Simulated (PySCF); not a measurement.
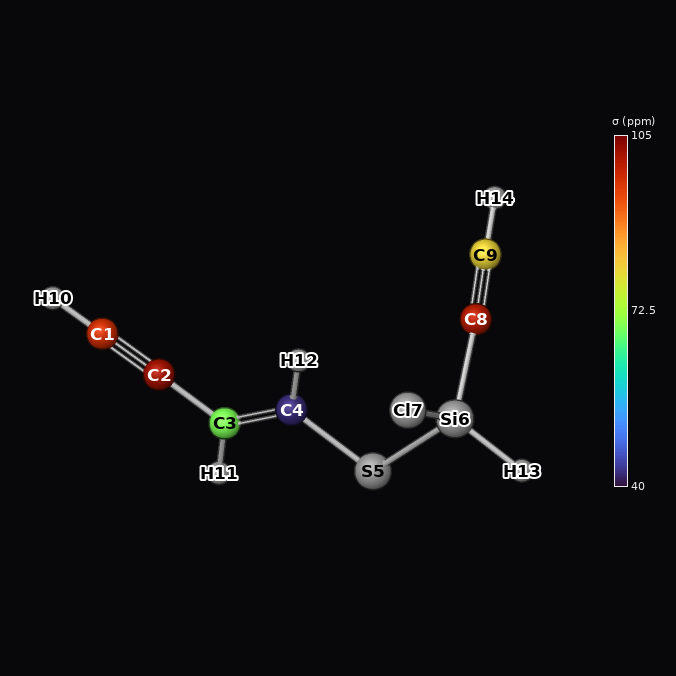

Atoms are coloured by their isotropic NMR shieldings (C only, the others grey). The geometry was computed by an optimisation with GFN2-xTB. No frequency run is at hand to confirm it as a minimum. Level of theory: GIAO PBE0/pcSseg-1 NMR shielding, non-relativistic, gas phase (PySCF 2.14.0).

List the isotropic NMR shieldings of the C atoms.

```
atom  σ (ppm)
  C1     96.9
  C2    101.7
  C3     69.6
  C4     42.5
  C8     99.9
  C9     80.3
```

The geometry is semi-empirical. Around Si such bond lengths and angles can be off by a tenth of an ångström or more and by several degrees, and values that hang on the shape move with them.

Run time: the PBE0/pcSseg-1 NMR shielding run behind this (14 atoms in its input) took 32 s (wall time) on one thread of Arm Neoverse V2, with a peak memory of 0.87 GiB. The host was shared with other jobs, which can slow a run.
